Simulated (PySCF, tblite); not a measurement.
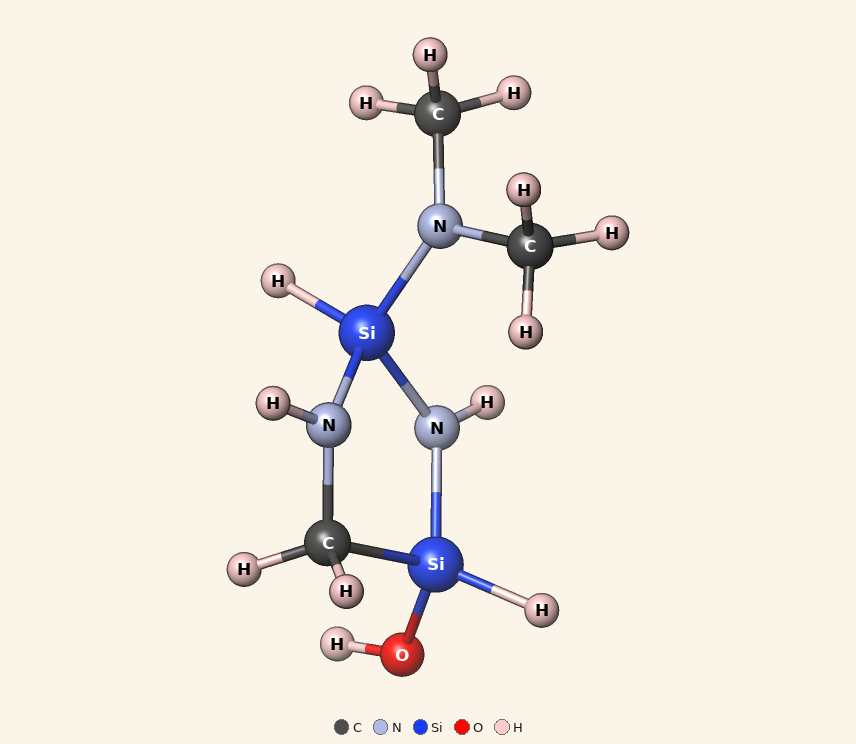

Ball-and-stick drawing of a structure. Every bond is drawn as one stick, whatever its order.

The computed structure is the end point of a GFN2-xTB optimisation. A GFN2-xTB frequency run at this geometry shows a minimum.

**What is the molecular formula?**

C₃H₁₃N₃OSi₂, 22 atoms: 3 carbon, 13 hydrogen, 3 nitrogen, 1 oxygen and 2 silicon.

**Write the SMILES.**

CN(C)[Si@@H]1NC[Si@@H](O)N1

The parts below concern this one geometry. Atoms keep their numbers from picture to picture.

**Shape**

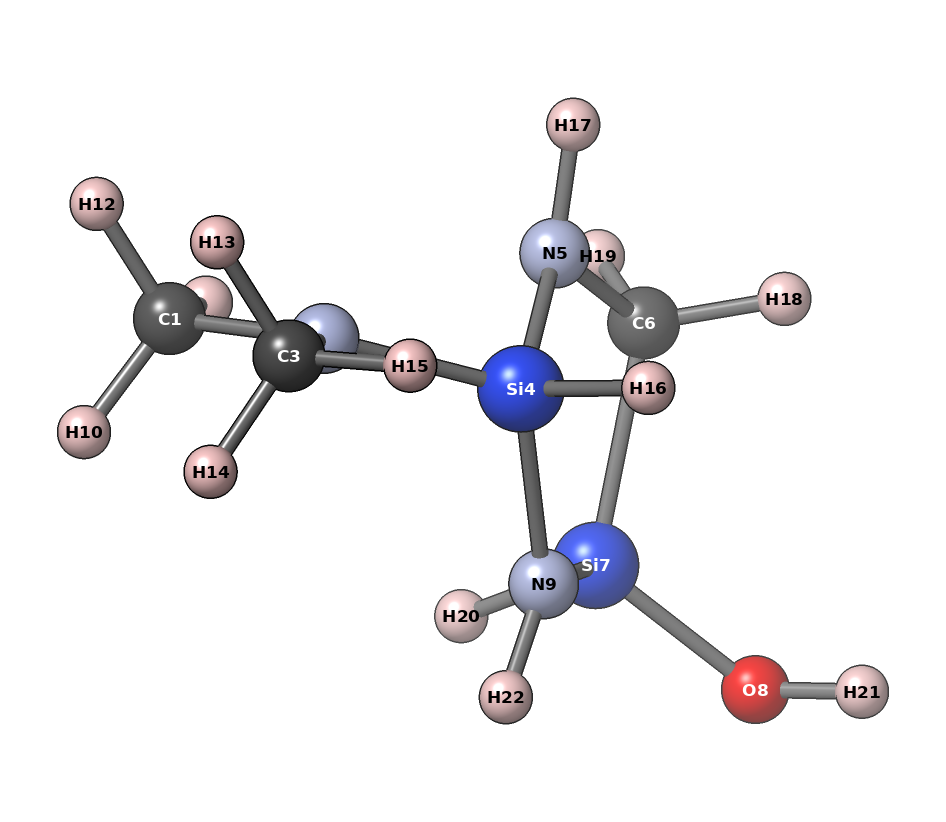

Si7 lies behind N9. The molecule seen a little off the N9–Si7 bond, N9 in front. Atoms fade into the background with distance from the viewer. A GFN2-xTB frequency run at this geometry shows a minimum.

**What is the torsion angle Si4–N9–Si7–O8? The sign is positive where the front bond must turn clockwise to cover the back bond.**

132°, anticlinal.

**Electronic properties**

A GFN2-xTB frequency run at this geometry shows a minimum. Level of theory: PBE0/pcSseg-1, gas phase (PySCF 2.14.0).

**Estimate the dipole moment.**

1.51 D.

**What is the LUMO energy (Kohn–Sham orbital)?**

1.24 eV.

**Estimate the HOMO energy (Kohn–Sham orbital).**

−6.26 eV.

**Charges**

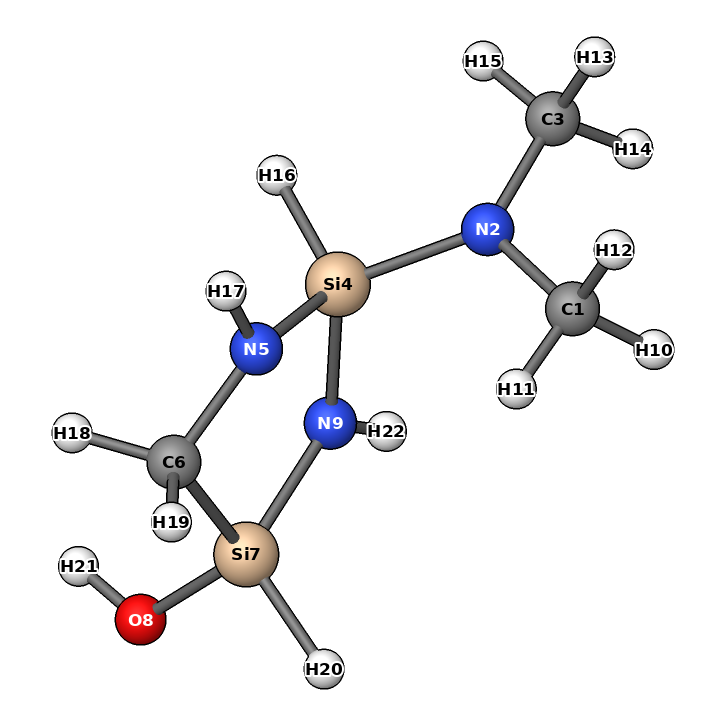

The questions are on Hirshfeld charges. A GFN2-xTB frequency run at this geometry shows a minimum. Level of theory: PBE0/pcSseg-1, gas phase (PySCF 2.14.0).

**Which atom carries the highest charge (most positive or least negative)?**

Si7 (0.43 e).

**And the lowest?**

N9 (−0.34 e).

List the Hirshfeld charges.

```tsv
atom	value (e)
C1	−0.07
N2	−0.17
C3	−0.07
Si4	0.42
N5	−0.25
C6	−0.13
Si7	0.43
O8	−0.31
N9	−0.34
H10	0.03
H11	0.04
H12	0.04
H13	0.04
H14	0.03
H15	0.04
H16	−0.10
H17	0.11
H18	0.03
H19	0.03
H20	−0.09
H21	0.17
H22	0.12
```

**NMR shielding**

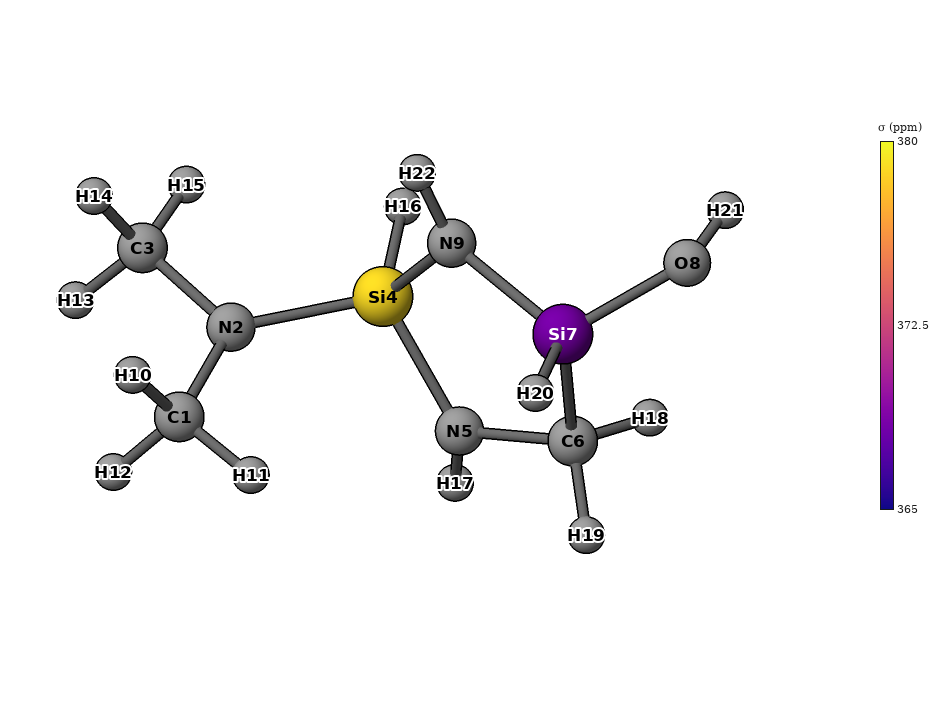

Atoms are coloured by their isotropic NMR shieldings (Si only, the others grey). A GFN2-xTB frequency run at this geometry shows a minimum. Method: GIAO PBE0/pcSseg-1 NMR shielding, non-relativistic, gas phase (PySCF 2.14.0).

Give the isotropic NMR shieldings of the Si atoms atom by atom.

```
atom  σ (ppm)
 Si4    378.9
 Si7    368.6
```

The geometry is semi-empirical. Around Si such bond lengths and angles can be off by a tenth of an ångström or more and by several degrees, and values that hang on the shape move with them.

Wall times with 22 atoms in the input: PBE0/pcSseg-1 NMR shielding in PySCF, 88 s, on one thread of Arm Neoverse N1. The hosts were shared, so the times are rough.
